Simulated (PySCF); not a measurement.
# CHBrF− (SMILES F[CH-]Br) at CCSD(T)/STO-3G

What is the vertical singlet–triplet gap of CHBrF− at CCSD(T)/STO-3G? 

The calculation is run with PySCF 2.14.0.

6 further runs of the same task are left out: 6 set aside as unsound or not needed.

## (1) The system as given

CHBrF− has 4 atoms, charge -1, and is taken as a singlet. SMILES: `F[CH-]Br`. The coordinates come from a GFN2-xTB relaxation.

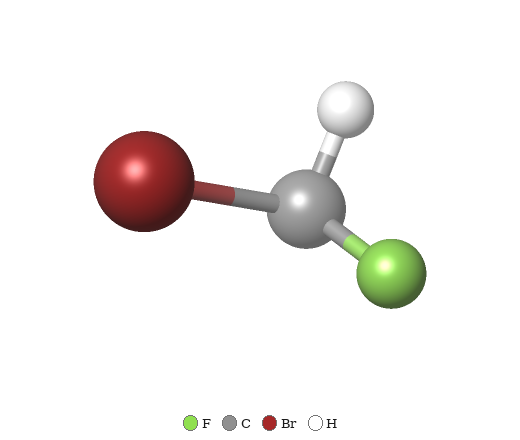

Viewed from a chosen angle; fluorine green, carbon grey, bromine red, hydrogen white.

## (2) The energy at CCSD(T)/STO-3G

The input, run.py:

```python
from pyscf import gto, scf, cc

mol = gto.M(
    atom=[
    ('F', (-0.295210, -1.007570, 0.862400)),
    ('C', (0.332130, -0.350030, -0.242080)),
    ('Br', (-1.077140, 1.006110, -0.900600)),
    ('H', (1.040210, 0.351480, 0.280280)),
],
    max_memory=1860,
    basis='sto-3g',
    verbose=3,
    charge=-1,
)

mf = scf.RHF(mol)
mf.conv_tol = 1e-10
mf.kernel()
if not mf.converged:
    mf = mf.newton().run(mf.mo_coeff, mf.mo_occ)

mycc = cc.CCSD(mf, frozen=11)
mycc.kernel()
e_t = mycc.ccsd_t()
e_tot = mycc.e_tot + e_t
print(f'total energy: {e_tot:.8f} hartree')
```

Started as:

```console
$ OMP_NUM_THREADS=1 python run.py
```

Standard output:

```text
converged SCF energy = -2680.48193189729
E(CCSD) = -2680.561546380864  E_corr = -0.07961448357797317
CCSD(T) correction = -0.00165220061532867
total energy: -2680.56319858 hartree
```

Wall time 0.89 s (1 thread of Arm Neoverse V1, shared host); peak memory 0.1 GiB.

## (3) The triplet

The input, job.py:

```python
from pyscf import gto, cc

molecule = gto.Mole()
molecule.atom = '''
F   -0.295210  -1.007570   0.862400
C    0.332130  -0.350030  -0.242080
Br  -1.077140   1.006110  -0.900600
H    1.040210   0.351480   0.280280
'''
molecule.spin = 2
molecule.charge = -1
molecule.max_memory = 1860
molecule.verbose = 3
molecule.basis = 'sto-3g'
molecule.build()

hf = molecule.UHF()
hf.conv_tol = 1e-10
hf.kernel()
if not hf.converged:
    hf = hf.newton().run(hf.mo_coeff, hf.mo_occ)

mycc = cc.CCSD(hf, frozen=11)
mycc.kernel()
e_t = mycc.ccsd_t()
energy = mycc.e_tot + e_t
print('Final energy', energy)
```

Started as:

```console
$ OMP_NUM_THREADS=1 python job.py
```

Standard output:

```text
WARN: HOMO 0.0449615769591005 >= LUMO -0.245426226635506

converged SCF energy = -2680.35541381607  <S^2> = 2.0137044  2S+1 = 3.0091224
E(UCCSD) = -2680.418817658376  E_corr = -0.06340384230779557
UCCSD(T) correction = -0.00135224902400425
Final energy -2680.4201699074
```

It took 1.2 s on 1 thread of Arm Neoverse V1, shared host; peak memory 0.12 GiB.

## (4) Outcome

At CCSD(T)/STO-3G, 11 core orbitals frozen:

```
                                                           quantity           value
                                              singlet: total energy  -2680.56320 Eh
                       singlet: HOMO energy (Hartree–Fock orbitals)         1.80 eV
                       singlet: LUMO energy (Hartree–Fock orbitals)        18.23 eV
     singlet: HOMO–LUMO gap (to an unbound level, set by the basis)        16.43 eV
              singlet: correlation energy (11 core orbitals frozen)       -81.3 mEh
                                            singlet: (T) correction       -1.65 mEh
                                             singlet: T1 diagnostic           0.008
                                              triplet: total energy  -2680.42017 Eh
triplet: HOMO energy (Hartree–Fock orbitals) (highest over α and β)         5.97 eV
 triplet: LUMO energy (Hartree–Fock orbitals) (lowest over α and β)        14.84 eV
              triplet: correlation energy (11 core orbitals frozen)       -64.8 mEh
                                            triplet: (T) correction       -1.35 mEh
                         triplet: ⟨S²⟩ of the reference determinant           2.014
                                             triplet: T1 diagnostic           0.010
                   vertical energy of the triplet above the singlet        3.892 eV
```

At this shape the triplet lies 3.89 eV (376 kJ/mol) above the singlet. For an anion a state so high probably lies above electron detachment. In a minimal basis such a difference can be off by several eV, whatever the method. Mulliken charges (singlet) of the mean-field density run from -0.47 on Br3 to -0.10 on H4. The triples (singlet) make up 2.0 % of the correlation energy. The HOMO (singlet) lies at positive energy, 1.80 eV: the electron is unbound at this level or held by a compact basis; values depend on the basis. The triples (triplet) make up 2.1 % of the correlation energy.
